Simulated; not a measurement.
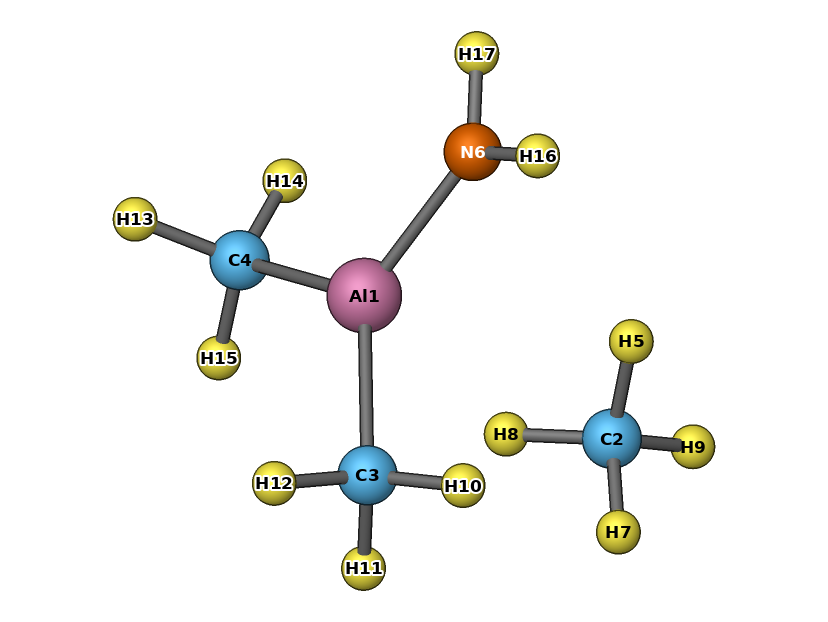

The questions are on Mulliken charges. The computed structure is the end point of a PBE0-D4/def2-TZVP optimisation. Level of theory: RKS PBE0-D4/def2-TZVP.

List the Mulliken charges.

```json
{"atom": "Al1", "value (e)": "0.62"}
{"atom": "C2", "value (e)": "−0.56"}
{"atom": "C3", "value (e)": "−0.63"}
{"atom": "C4", "value (e)": "−0.63"}
{"atom": "H5", "value (e)": "0.15"}
{"atom": "N6", "value (e)": "−0.66"}
{"atom": "H7", "value (e)": "0.14"}
{"atom": "H8", "value (e)": "0.14"}
{"atom": "H9", "value (e)": "0.14"}
{"atom": "H10", "value (e)": "0.14"}
{"atom": "H11", "value (e)": "0.14"}
{"atom": "H12", "value (e)": "0.14"}
{"atom": "H13", "value (e)": "0.14"}
{"atom": "H14", "value (e)": "0.14"}
{"atom": "H15", "value (e)": "0.14"}
{"atom": "H16", "value (e)": "0.23"}
{"atom": "H17", "value (e)": "0.23"}
```

Mulliken values depend strongly on the basis set and can even reverse the polarity of a bond.

The PBE0-D4/def2-TZVP run behind this (17 atoms in its input) needed 91 s (wall time) on 8 threads of virtual AMD Turin. The command was `dft run in.yaml --threads 8 --pin off --events-out ev --progress --plain --max-ram 19148MiB`. The host was shared with other jobs. The program was a development build.
